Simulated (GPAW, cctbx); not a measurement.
# Where the spherical-atom model fails for BaOsO₃

BaOsO₃, cubic, space group Pm3̄m (No. 221); a = 4.037 Å. X-ray intensities were simulated from a PBE density from GPAW (a 550 eV cutoff and 5 × 5 × 5 k-points), with known thermal motion and noise (60,000 counts for the strongest reflection, and 1 % on top), and then refined in cctbx with spherical atoms, as is usual. The goodness of fit tells how far the misfit exceeds the noise, for three ranges of the data; d is the spacing of the reflecting planes.

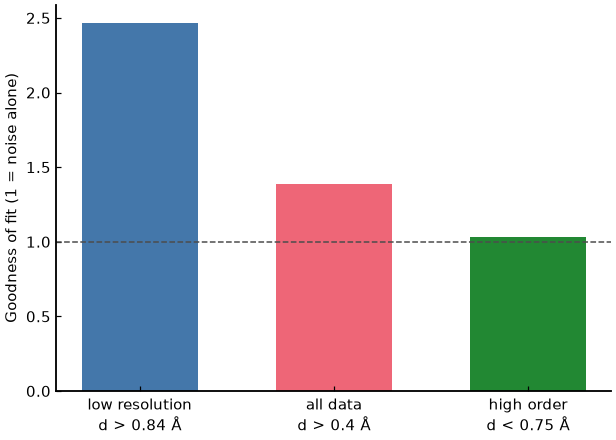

With the low-resolution data alone the goodness of fit is 2.5, with the high-order data 1.0. The shared and shifted outer electrons show at low angles; at high angles the cores do nearly all of the scattering, and they stay spherical. In all three fits the displacement parameters stay within 5 % or three standard uncertainties of the true ones.

| data | unique reflections | goodness of fit | R1 (%) |
| --- | --- | --- | --- |
| low resolution | 23 | 2.47 | 0.30 |
| all data | 146 | 1.38 | 0.27 |
| high order | 116 | 1.03 | 0.24 |

The run says nothing on whether this crystal structure is the stable one.

Measured cost of the runs behind these results (BaOsO3), on shared hosts:

| program | run | level | atoms | k-mesh | cutoff | hardware | runs | wall time |
| --- | --- | --- | --- | --- | --- | --- | --- | --- |
| GPAW | SCF and density | PBE | 5 | 5×5×5 | 550 eV | 4 MPI ranks of Arm Neoverse V2 | 1 | 7.5 s |
| cctbx | simulated reflections | – | – | – | – | 1 thread of Arm Neoverse V2 | 1 | 0.24 s |
| cctbx | refinement | – | – | – | – | 1 thread of Arm Neoverse V2 | 3 | 0.34 to 0.39 s each |

Each time is that of one step. Some steps read the files of earlier runs, which need not all be listed here.
